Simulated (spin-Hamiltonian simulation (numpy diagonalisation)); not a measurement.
# What a higher frequency does to the EPR of trapped hydrogen

Powder spectra of a trapped hydrogen atom, simulated with one spin Hamiltonian at two microwave frequencies and drawn against g in place of the field. Parameters: spin S = 1/2; g = 2.0026; A(¹H) = 1306 MHz. The lines are 0.29 mT wide (peak to peak).

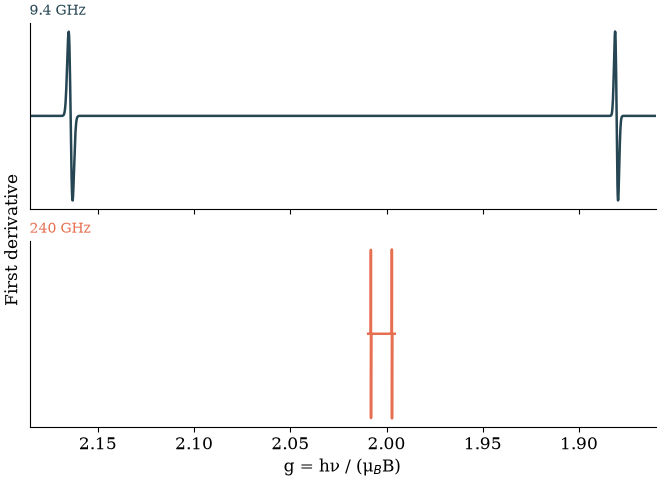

The hyperfine splitting by ¹H is about the same in field at each frequency, so on the g scale it shrinks as the frequency grows.
